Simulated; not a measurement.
```sh
dft run in.yaml --threads 2 --pin off --events-out ev --progress --plain --max-ram 4352MiB
```

```yaml
crystal:
  periodic: [false, false, false]
  atoms:
    - {symbol: C, position_ang: [-0.071255, -1.134779, -0.012769]}
    - {symbol: In, position_ang: [0.061539, 0.979678, 0.011016]}
    - {symbol: H, position_ang: [-0.242023, -1.732136, 0.879754]}
    - {symbol: H, position_ang: [0.024643, -1.728681, -0.918680]}
    - {symbol: H, position_ang: [0.334868, 1.810877, -1.473127]}
    - {symbol: H, position_ang: [-0.107772, 1.805051, 1.513806]}
basis:
  gaussian: {orbitals: def2-TZVPP}
magnetization: {spin_polarized: true, initial_magnetization: 1}
correlation: {method: ccsd_t}
scf: {omitted_lower_state_checks: [cluster_reference]}
```

Work out the structure from the coordinates.

The molecule is CH₄In. SMILES: `[CH2][InH2]`. The point group is C2v. It is an open-shell species. All atoms lie on one plane. Coordination: 1 C trigonal planar; 1 In trigonal planar.

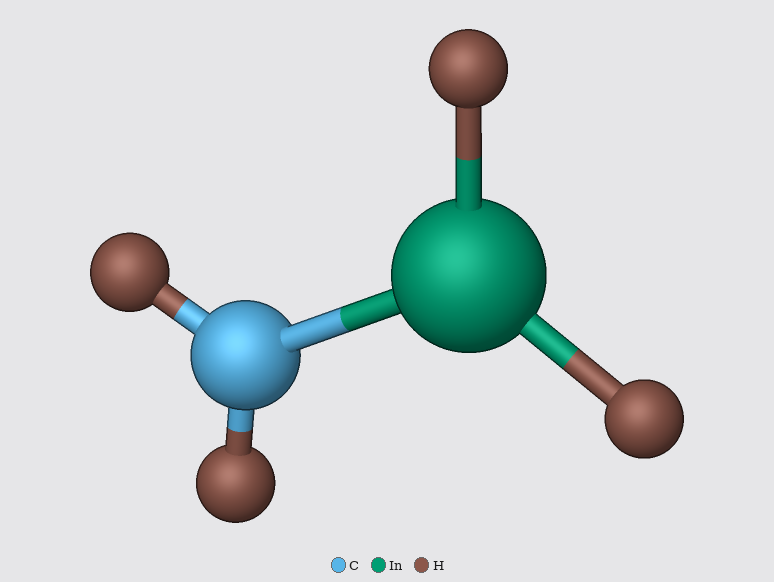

The CCSD(T)/def2-TZVPP run behind this (6 atoms in its input) took 45 s (wall time) on 2 threads of Arm Neoverse V2. The host was shared, and the program was a development build.
